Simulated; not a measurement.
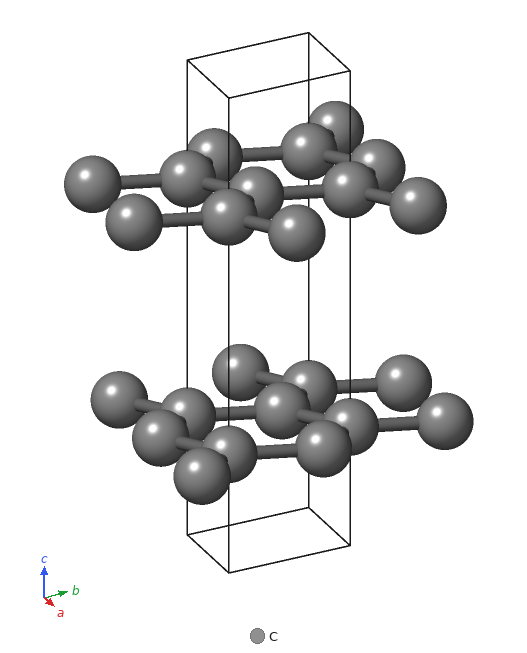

We look at a ball-and-stick model of the crystal slightly off an axis. One conventional unit cell is framed, with atoms on its boundary repeated. The bonded neighbours beyond the faces are included.

The lattice constants are a = 2.456 Å, b = 2.456 Å, c = 7.090 Å, α = 90.00°, β = 90.00°, γ = 120.00°.

The composition is C.

> Which space group does it belong to?

P6_3/mmc (No. 194), with C on 2b and C on 2c.

> Identify the structure type.

Graphite type.

> What lies around C?

Three C in a trigonal planar arrangement at about 1.4 Å.

> Is the bonded network molecular, chain-like, layered or three-dimensional?

The bonds build C layers parallel to (001).

Starting structure: a structure type known for this element. Earlier steps of the study may have refined or changed the cell and positions. The program was used for an electronic-structure calculation on it.

Cost: a run of the r2SCAN single point behind this (4 atoms in its input) needed 24 s on 4 threads (processor not recorded). The program was a development build.
